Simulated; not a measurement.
# Structure: Arsenene 3 layers

Arsenene 3 layers; a = 3.636 Å in the plane. This is the relaxed structure, by PBE with D3(BJ) dispersion.

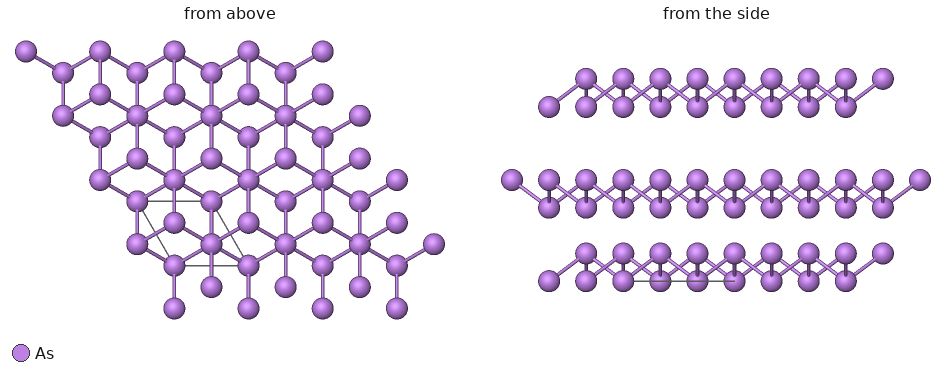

Three layers lie on one another. The gap between them, from the highest nuclei of one to the lowest of the next, measures 2.25 or 3.58 Å, and no bonds cross it. The closest atoms on its two sides are 3.07 Å apart. Around each As lie three As, 2.50–2.51 Å away.

Cost of the run (cell relaxation, PBE-D3(BJ), As, 6 atoms, k-mesh 12×12×1, cutoff 420 eV): 2.3 min of wall time on 4 threads of Arm Neoverse V1, shared host.
